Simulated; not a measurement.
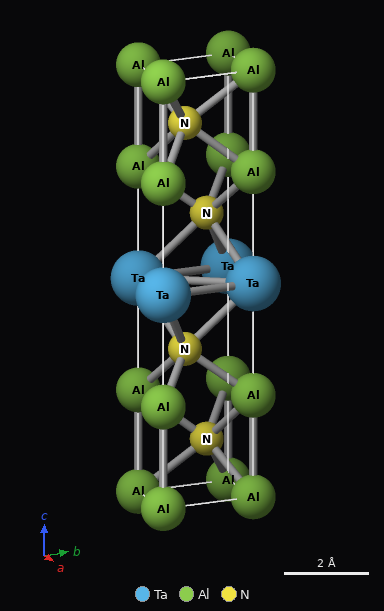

The image is a ball-and-stick drawing of a crystal, viewed slightly off an axis. The conventional unit cell is outlined; an atom on or near a face, edge or corner is repeated at each equivalent position. Cell: a = 2.88 Å, b = 2.88 Å, c = 10.28 Å, α = 90.00°, β = 90.00°, γ = 120.00°.

The model was built from a structure type filled with these elements by a generator (whether the compound takes this form wasn't checked). Earlier steps of the study may have refined or changed the cell and positions. An electronic-structure calculation with the program was run on it.

Q: Caption:

A: The structure is one of TaAl3N4. The atoms follow space group P-3m1 (No. 164); the Bravais lattice is primitive hexagonal. One cell contains 1 Ta, 3 Al, 4 N, 8 atoms in all. Al takes two kinds of site: 1a with six N and two Al (about 2.1 Å to N, 2.4 Å to Al); 2c with six N and one Al (about 2.0 Å to N, 2.4 Å to Al). N takes two kinds of site: 2d with six Al in a distorted trigonal prismatic arrangement at about 2.1 Å; 2d with three Ta and three Al in a distorted trigonal prismatic arrangement (about 2.3 Å to Ta, 2.0 Å to Al). Not all metal-metal contacts are counted. The bonds build a three-dimensional framework.

Setup: unnamed code, DFT PBE, scalar-relativistic, plane waves, PAW; 420 eV cutoff, an 18×18×4 sampling of the Brillouin zone, Gaussian smearing of 0.1 eV, no spin polarisation.

Q: Classify it as metallic or gapped, with the value.

A: A metal: bands cross the Fermi level.

Q: How are the electrons shared out in a Bader analysis?

A: Ta +1.61 e; Al +2.47 e; N -2.45 to -2.05 e.

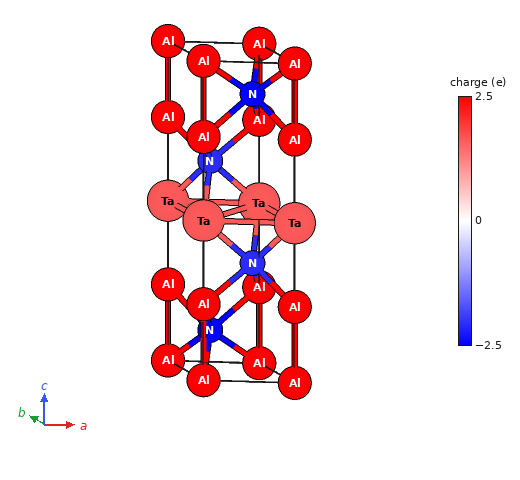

The atoms coloured by those charges. The run's cell of 8 atoms is drawn.

Q: Has the structure come to rest?

A: Yes. All forces vanish to within 0.01 eV/Å. The pressure is 0.0 GPa, close to zero.

Timing: the PBE single point behind this (8 atoms in its input) took 4.6 min (wall time) on one thread of Intel Xeon at 2.5 GHz (Skylake/Cascade Lake), with a peak memory of 0.71 GiB. Command: `dft run input.yaml --threads 1 --pin off --max-ram 2560MiB --backend cpu --events-out ev --progress --plain --runs-dir out`. The host was shared, so the time is rough. The program was a development build.
